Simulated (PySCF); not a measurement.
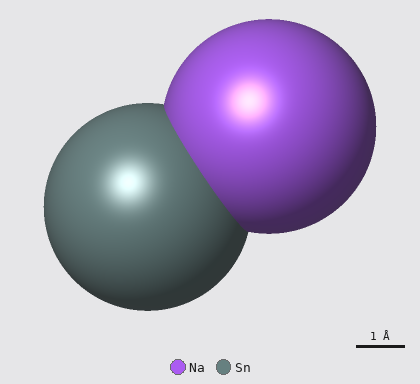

A diatomic species, drawn at its PBE/def2-SVPD (UKS) bond length. State: charge −1, triplet. Singly occupied orbitals: π↑↑. Program: PySCF 2.14.0; Na def2-SVPD, Sn def2-SVPD with ECP28; scalar-relativistic core potentials.

Give the equilibrium distance, the harmonic wavenumber and the dissociation energy to ground-configuration atoms with B3LYP/def2-SVPD (UKS); PBE/def2-SVPD (UKS); revPBE/def2-SVPD (UKS).

The species is NaSn(-).

```
                 level  r_e (Å)  ω_e (cm⁻¹)  D_e (eV)
 B3LYP/def2-SVPD (UKS)    3.061         148      1.20
   PBE/def2-SVPD (UKS)    3.066         149      1.28
revPBE/def2-SVPD (UKS)    3.120         140      1.21
```

The determinant isn't a pure spin state (⟨S²⟩ up to 2.42).
